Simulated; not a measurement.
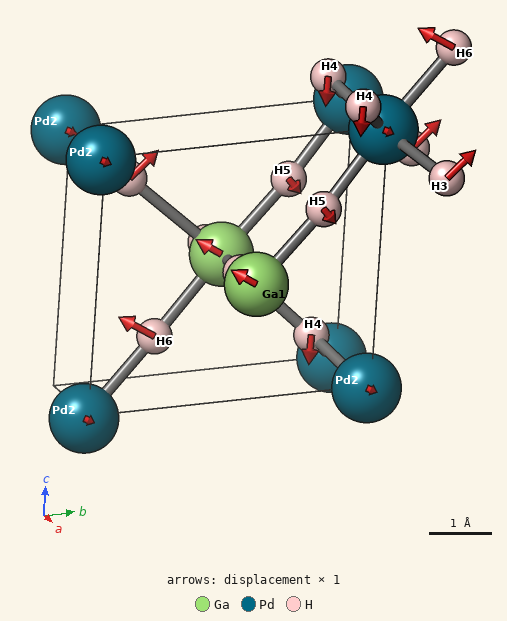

A relaxation of solid GaH$_{5}$Pd (built on the AlCrF5-71 type type). The starting structure is drawn; red arrows show the displacements (the part carried along by the change of the cell is left out), at their true length.

A ball-and-stick model of the cell of the calculation, reduced to other axes, seen slightly off an axis. Lengths and directions refer to the drawn axes.

Case: shaken.

The calculation used DFT, PBEsol, plane waves, PAW.

Input
```yaml
crystal:
  lattice:
    - [-1.5434845714, 2.9311711744, 3.3603065037]
    - [1.6055706545, -2.9748144411, 3.4276044211]
    - [1.5525046322, 2.9796270488, -3.3985654582]
  atoms:
    - { symbol: Ga, position: [0.496375028, 0.4902555552, -0.0022037544] }
    - { symbol: Pd, position: [0.0128406378, -0.01868496, -0.0285105488] }
    - { symbol: H, position: [0.842508107, 0.4896547936, 0.3306961168] }
    - { symbol: H, position: [0.1586350559, 0.5031459707, 0.6598437973] }
    - { symbol: H, position: [0.2432276504, 0.254475206, -0.0041599503] }
    - { symbol: H, position: [0.7487768638, 0.7390093464, -0.0126857487] }
    - { symbol: H, position: [0.4880103351, -0.0230097211, 0.469523542] }
kpoints:
  mp_grid: { grid: [6, 6, 6] }
hamiltonian:
  xc: pbesol
scf:
  occupations: { method: fermi_dirac, width: 0.05 }
relax:
  f_tol: 0.01
  cell: {}
  max_steps: 120
```

Command:
```bash
dft run input.yaml --threads 4 --pin off --max-ram 4608MiB --backend cpu --events-out ev --progress --plain --runs-dir out
```

**What did the optimiser do to the structure, and how much energy did it gain?**

The largest move relative to the cell is that of H6, 0.71 Å along [0 −3 2]. By element the largest moves are H 0.71 Å, Ga 0.51 Å, Pd 0.20 Å. The volume changes by −5.3 %, with a 3.158 → 2.941 Å (−6.9 %), b 4.719 → 4.606 Å (−2.4 %), c 4.779 → 4.899 Å (+2.5 %), α 77.0° → 84.2°, β 71.4° → 72.5°. Near-neighbour distances that change, for instance: Ga1–H4 2.036 → 3.035 Å, Ga1–H3 2.009 → 1.785 Å, Pd2–H4 1.921 → 1.750 Å, Ga1–H7 1.529 → 1.700 Å. Among the angles between lasting bonds that change: Ga1–H7–Ga1 174.7° → 119.8°, H7–Ga1–H7 174.7° → 119.8°, Ga1–H6–Pd2 178.3° → 144.3°. The space group (tolerance 0.01 Å) goes from P1 (No. 1) to Cm (No. 8). The energy falls by 80.9 meV per atom in 19 accepted moves (24 points after the start). Largest force component: 1.2 eV/Å at the start, 0.0041 eV/Å at the end. Pressure: 0.44 GPa at the start and 0.02 GPa at the end. The line search rejected the trial steps at points 7, 10, 16 of the run, counted from 0. The SCF was repeated twice at an unchanged geometry on a basis and grid sized afresh for the cell, which shifted the energy by less than 0.05 meV per atom at most. The run took 2.4 min on 4 threads of Arm Neoverse V1, with other jobs on the host, peak memory 0.53 GiB.
